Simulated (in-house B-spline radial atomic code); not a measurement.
# Pt: a fraction of an electron moved 4f → 5d

How does the exchange-only LDA energy of Pt change when part of an electron is moved 4f → 5d?

Method: non-relativistic exchange-only LDA (Slater), spin-polarised, spherical fractional occupations, point nucleus, basis-set limit. Code: in-house B-spline radial atomic code version 1.

**1. The atom as given**

```
element       : platinum (Z = 78)
charge        : 0
electrons     : 78
configuration : [Xe] 4f14 5d9 6s1
Hamiltonian   : non-relativistic
nucleus       : point
```

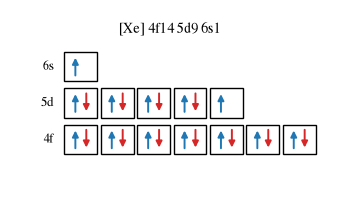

The shells outside the core, filled by Hund's rule for the drawing.

Where spins are not typed, each open shell is filled with up spins first.

**2. The start, at fraction 0**

Settings of the run:

```ini
Z = 78
electrons = 78.0
configuration = [Xe] 4f14 5d9 6s1
hamiltonian = nr
method = lda,
spin_polarised = True
```

Results of the run (chosen fields of its result record, rounded):

```text
{
  "status": "converged",
  "scf [iteration, energy, orbital gradient]": [
    [1, -17316.596684, 0.805],
    [2, -17295.3524992, 0.32],
    [3, -17315.9747802, 0.239],
    [4, -17318.2920447, 0.0784],
    [5, -17318.3491329, 0.0944],
    [6, -17318.4795999, 0.00558],
    [7, -17318.4801429, 0.00472],
    [8, -17318.4813738, 0.000183],
    [9, -17318.4813748, 6.53e-05],
    [10, -17318.4813751, 7.5e-06],
    [11, -17318.4813751, 2.86e-07]
  ],
  "energy [hartree]": {"total": -17318.4813751, "kinetic": 17318.4813097, "nuclear": -41273.1337554, "coulomb": 6954.41059979, "xc": -318.239529223},
  "orbitals [hartree, bohr; first row names the columns]": [
    ["name", "occ", "eps", "<r>", "<r^2>", "<1/r>", "r_max", "density_at_nucleus", "spin_orbit_zeta"],
    ["1s up", 1.0, -2612.9937, 0.019422, 0.00050403, 77.407, 0.012889, 148760.0, "-"],
    ["1s down", 1.0, -2612.9932, 0.019422, 0.00050403, 77.407, 0.012889, 148760.0, "-"],
    ["2s up", 1.0, -434.77902, 0.081851, 0.0078502, 18.206, 0.070097, 16430.0, "-"],
    ["2s down", 1.0, -434.77662, 0.081851, 0.0078502, 18.206, 0.070097, 16430.0, "-"],
    ["2p up", 3.0, -417.87911, 0.069162, 0.0057911, 18.248, 0.05435, "-", 33.824],
    ["2p down", 3.0, -417.87715, 0.069162, 0.0057911, 18.248, 0.05435, "-", 33.825],
    ["3s up", 1.0, -101.2078, 0.2069, 0.048752, 7.0404, 0.19181, 3660.4, "-"],
    ["3s down", 1.0, -101.20643, 0.2069, 0.048751, 7.0405, 0.19181, 3660.4, "-"],
    ["3p up", 3.0, -93.241305, 0.19714, 0.044903, 6.9977, 0.1804, "-", 7.3111],
    ["3p down", 3.0, -93.239947, 0.19714, 0.044903, 6.9977, 0.1804, "-", 7.3111],
    ["3d up", 5.0, -78.331466, 0.17227, 0.034647, 6.9294, 0.14174, "-", 1.1731],
    ["3d down", 5.0, -78.329681, 0.17227, 0.034647, 6.9294, 0.14174, "-", 1.1731],
    ["4s up", 1.0, -21.050485, 0.45699, 0.23526, 3.069, 0.42849, 903.17, "-"],
    ["4s down", 1.0, -21.047874, 0.45697, 0.23524, 3.0691, 0.42849, 903.18, "-"],
    ["4p up", 3.0, -17.637338, 0.46155, 0.24179, 2.9816, 0.42788, "-", 1.7103],
    ["4p down", 3.0, -17.634565, 0.46152, 0.24176, 2.9817, 0.42788, "-", 1.7104],
    ["4d up", 5.0, -11.360201, 0.47104, 0.2562, 2.7966, 0.42099, "-", 0.239],
    ["4d down", 5.0, -11.356948, 0.47098, 0.25612, 2.7969, 0.42099, "-", 0.23904],
    ["5s up", 1.0, -2.9086215, 1.0532, 1.2461, 1.2603, 0.95623, 172.75, "-"],
    ["5s down", 1.0, -2.8879783, 1.0517, 1.2424, 1.2623, 0.95548, 173.41, "-"],
    ["5p up", 3.0, -1.8440772, 1.152, 1.5045, 1.1437, 1.0173, "-", 0.27982],
    ["5p down", 3.0, -1.8210557, 1.1495, 1.4973, 1.1463, 1.0162, "-", 0.28136],
    ["4f up", 7.0, -2.9806218, 0.50384, 0.30766, 2.435, 0.37873, "-", 0.038193],
    ["4f down", 7.0, -2.9762354, 0.50346, 0.30706, 2.4361, 0.37871, "-", 0.038227],
    ["5d up", 5.0, -0.24121302, 1.6787, 3.4297, 0.79679, 1.2522, "-", 0.019691],
    ["5d down", 4.0, -0.20820901, 1.6529, 3.3116, 0.80688, 1.247, "-", 0.020242],
    ["6s up", 1.0, -0.14686779, 3.4295, 13.595, 0.36675, 2.7677, 11.917, "-"]
  ],
  "sum_r [bohr^k]": {"-1": 529.1427, "1": 46.82512, "2": 65.03471},
  "density_at_nucleus [bohr^-3]": 339865.4,
  "spin_density_at_nucleus [bohr^-3]": 11.19262,
  "mass_velocity [hartree]": -3134.154,
  "darwin [hartree]": 2217.441
}
```

Wall time 0.47 s (1 thread, shared host).

**3. 0.125 electron moved 4f → 5d**

Settings of the run:

```ini
Z = 78
electrons = 78.0
configuration = [Xe] 4f13.875 5d9.125 6s1
hamiltonian = nr
method = lda,
spin_polarised = True
```

Results of the run:

```text
{
  "status": "converged",
  "iterations": 11,
  "energy [hartree]": {"total": -17318.1326214, "kinetic": 17318.1325492, "nuclear": -41268.8139645, "coulomb": 6950.69522632, "xc": -318.146432461},
  "orbitals [hartree, bohr; first row names the columns]": [
    ["name", "occ", "eps", "<r>"],
    ["1s up", 1.0, -2613.05, 0.019422],
    ["1s down", 1.0, -2613.0496, 0.019422],
    ["2s up", 1.0, -434.8411, 0.081852],
    ["2s down", 1.0, -434.83865, 0.081852],
    ["2p up", 3.0, -417.9398, 0.069162],
    ["2p down", 3.0, -417.93785, 0.069162],
    ["3s up", 1.0, -101.2798, 0.2069],
    ["3s down", 1.0, -101.27416, 0.2069],
    ["3p up", 3.0, -93.312838, 0.19714],
    ["3p down", 3.0, -93.307596, 0.19714],
    ["3d up", 5.0, -78.40158, 0.17227],
    ["3d down", 5.0, -78.397041, 0.17227],
    ["4s up", 1.0, -21.108702, 0.45682],
    ["4s down", 1.0, -21.100665, 0.45681],
    ["4p up", 3.0, -17.694956, 0.46133],
    ["4p down", 3.0, -17.686826, 0.46132],
    ["4d up", 5.0, -11.41674, 0.47068],
    ["4d down", 5.0, -11.408249, 0.47065],
    ["5s up", 1.0, -2.9220224, 1.0512],
    ["5s down", 1.0, -2.9023991, 1.0501],
    ["5p up", 3.0, -1.8544151, 1.1492],
    ["5p down", 3.0, -1.832955, 1.1471],
    ["4f up", 7.0, -3.0353321, 0.50252],
    ["4f down", 6.875, -3.0258497, 0.50231],
    ["5d up", 5.0, -0.24423488, 1.6698],
    ["5d down", 4.125, -0.21378146, 1.644],
    ["6s up", 1.0, -0.14631803, 3.4304]
  ],
  "sum_r [bohr^k]": {"-1": 529.0874, "1": 46.8478, "2": 64.9943},
  "energy_minus_base [hartree]": 0.348753682
}
```

It took 0.26 s on 1 thread, shared host.

energy_minus_base is the energy less that of the reference run.

**4. 0.25 electron moved 4f → 5d**

Settings of the run:

```ini
Z = 78
electrons = 78.0
configuration = [Xe] 4f13.75 5d9.25 6s1
hamiltonian = nr
method = lda,
spin_polarised = True
```

Results of the run:

```text
{
  "status": "converged",
  "iterations": 11,
  "energy [hartree]": {"total": -17317.7783499, "kinetic": 17317.7783768, "nuclear": -41264.4742399, "coulomb": 6946.97113498, "xc": -318.05362182},
  "orbitals [hartree, bohr; first row names the columns]": [
    ["name", "occ", "eps", "<r>"],
    ["1s up", 1.0, -2613.1066, 0.019422],
    ["1s down", 1.0, -2613.1062, 0.019422],
    ["2s up", 1.0, -434.90348, 0.081853],
    ["2s down", 1.0, -434.90099, 0.081852],
    ["2p up", 3.0, -418.00077, 0.069163],
    ["2p down", 3.0, -417.99885, 0.069163],
    ["3s up", 1.0, -101.35218, 0.2069],
    ["3s down", 1.0, -101.34224, 0.2069],
    ["3p up", 3.0, -93.384741, 0.19714],
    ["3p down", 3.0, -93.375586, 0.19713],
    ["3d up", 5.0, -78.47206, 0.17227],
    ["3d down", 5.0, -78.464749, 0.17227],
    ["4s up", 1.0, -21.167066, 0.45664],
    ["4s down", 1.0, -21.153581, 0.45665],
    ["4p up", 3.0, -17.75272, 0.46111],
    ["4p down", 3.0, -17.73921, 0.46112],
    ["4d up", 5.0, -11.47343, 0.47032],
    ["4d down", 5.0, -11.459677, 0.47033],
    ["5s up", 1.0, -2.9353647, 1.0492],
    ["5s down", 1.0, -2.9167796, 1.0484],
    ["5p up", 3.0, -1.8647096, 1.1465],
    ["5p down", 3.0, -1.8448191, 1.1448],
    ["4f up", 7.0, -3.0902692, 0.50121],
    ["4f down", 6.75, -3.0756511, 0.50117],
    ["5d up", 5.0, -0.24726235, 1.6612],
    ["5d down", 4.25, -0.21934146, 1.6353],
    ["6s up", 1.0, -0.14577619, 3.4314]
  ],
  "sum_r [bohr^k]": {"-1": 529.0317, "1": 46.87042, "2": 64.95483},
  "energy_minus_base [hartree]": 0.703025183
}
```

Wall time 0.26 s (1 thread, shared host).

**5. 0.375 electron moved 4f → 5d**

Settings of the run:

```ini
Z = 78
electrons = 78.0
configuration = [Xe] 4f13.625 5d9.375 6s1
hamiltonian = nr
method = lda,
spin_polarised = True
```

Results of the run:

```text
{
  "status": "converged",
  "iterations": 11,
  "energy [hartree]": {"total": -17317.4185356, "kinetic": 17317.4186034, "nuclear": -41260.1141538, "coulomb": 6943.23811096, "xc": -317.961096255},
  "orbitals [hartree, bohr; first row names the columns]": [
    ["name", "occ", "eps", "<r>"],
    ["1s up", 1.0, -2613.1635, 0.019422],
    ["1s down", 1.0, -2613.163, 0.019422],
    ["2s up", 1.0, -434.96618, 0.081853],
    ["2s down", 1.0, -434.96365, 0.081853],
    ["2p up", 3.0, -418.06205, 0.069164],
    ["2p down", 3.0, -418.06016, 0.069163],
    ["3s up", 1.0, -101.42494, 0.2069],
    ["3s down", 1.0, -101.41067, 0.20689],
    ["3p up", 3.0, -93.457019, 0.19714],
    ["3p down", 3.0, -93.443923, 0.19713],
    ["3d up", 5.0, -78.54291, 0.17228],
    ["3d down", 5.0, -78.532808, 0.17227],
    ["4s up", 1.0, -21.22558, 0.45646],
    ["4s down", 1.0, -21.206623, 0.45649],
    ["4p up", 3.0, -17.810632, 0.46089],
    ["4p down", 3.0, -17.79172, 0.46092],
    ["4d up", 5.0, -11.530273, 0.46996],
    ["4d down", 5.0, -11.511237, 0.47],
    ["5s up", 1.0, -2.9486521, 1.0473],
    ["5s down", 1.0, -2.931123, 1.0468],
    ["5p up", 3.0, -1.8749642, 1.1438],
    ["5p down", 3.0, -1.8566509, 1.1426],
    ["4f up", 7.0, -3.1454365, 0.49992],
    ["4f down", 6.625, -3.1256426, 0.50004],
    ["5d up", 5.0, -0.25029737, 1.6527],
    ["5d down", 4.375, -0.22489162, 1.6267],
    ["6s up", 1.0, -0.14524266, 3.4324]
  ],
  "sum_r [bohr^k]": {"-1": 528.9758, "1": 46.893, "2": 64.91633},
  "energy_minus_base [hartree]": 1.06283951
}
```

Wall time 0.26 s (1 thread, shared host).

(Part 1 of 2 ends here.)
